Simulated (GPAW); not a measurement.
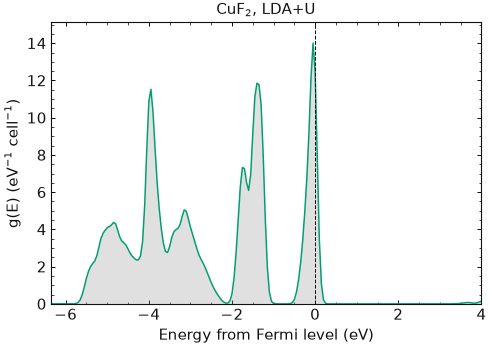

Density of states. Energies are counted from the Fermi level.

System: CdI2-type CuF2, space group P-3m1 (No. 164), 3 atoms in the cell; a = 2.937 Å, c = 4.737 Å (hexagonal axes).

Computed with GPAW: LDA, Cu d U = 2 eV, the program's PAW data sets (release 1.2.1) made for this functional, no spin polarisation, no spin-orbit coupling, 10×10×6 k mesh in the self-consistent step, 800 eV cutoff, Fermi-Dirac smearing of 0.05 eV.

Metal or insulator, and how many states lie at the Fermi level?

It is a metal. The density of states is about 10 per eV and cell at the Fermi level (mean within 0.1 eV) and changes fast nearby: within 0.3 eV it runs from 0.003 to 14 per eV and cell.

The density of states was taken on a 15×15×9 mesh with a broadening of 0.1 eV. An odd number of electrons without spin polarisation forces a metal; a magnetic or distorted state may lie lower. The run has no spin polarisation, though such a crystal can be magnetic. U without spin polarisation on a metal has little footing. The k mesh is thin for a metal, so its Fermi level is uncertain. The cell is at −11 GPa in this functional. The cell was built from a pattern and not relaxed, so its bond lengths can be off.

Timing: the GPAW run behind this (3 atoms in its input) needed 2.9 min of wall time on one thread of Intel Xeon Platinum 8375C (Ice Lake). The host was shared, so the time is rough.
